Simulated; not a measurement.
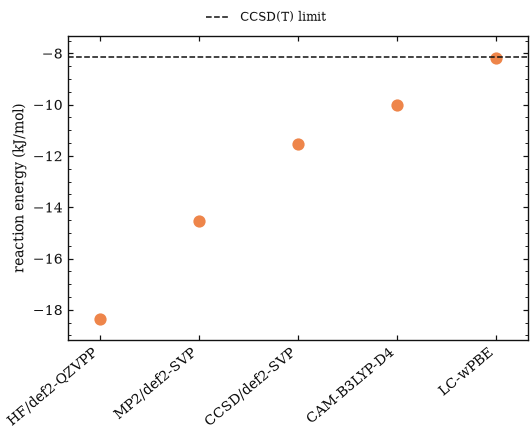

Electronic reaction energy of CH₆Cl₂Si₂ (C[Si]([SiH3])(Cl)Cl) + CH₄ (C) → C₂H₆Cl₂Si (C[Si](C)(Cl)Cl) + SiH₄ ([SiH4]) (SMILES in brackets) at several levels (functionals in def2-TZVPP unless a basis is named), isolated molecules at PBE0-D4 triple-zeta geometries, minima by their frequencies, no zero-point or thermal terms. The line is frozen-core CCSD(T) at the basis limit (MP2 extrapolated from triple and quadruple zeta, plus CCSD(T) less MP2 in a smaller set). No dispersion term is added to LC-wPBE. The distance of MP2/def2-SVP and CCSD/def2-SVP to the limit includes basis error.

Q: What do zero-point energy and temperature add?

A: Zero-point change −4.7 kJ/mol; at 298.15 K and 1 bar the CCSD(T) limit plus thermal terms gives an enthalpy of reaction of −15.0 and a free energy of −10.9 kJ/mol (harmonic PBE0-D4 modes, ideal gas).

Q: Give the values.

A:
| level | kJ/mol | less CCSD(T) limit |
| --- | --- | --- |
| HF/def2-QZVPP | −18.4 | −10.2 |
| MP2/def2-SVP | −14.5 | −6.4 |
| CCSD/def2-SVP | −11.6 | −3.4 |
| CAM-B3LYP-D4 | −10.0 | −1.9 |
| LC-wPBE | −8.2 | 0.0 |
| CCSD(T) limit | −8.2 | 0.0 |
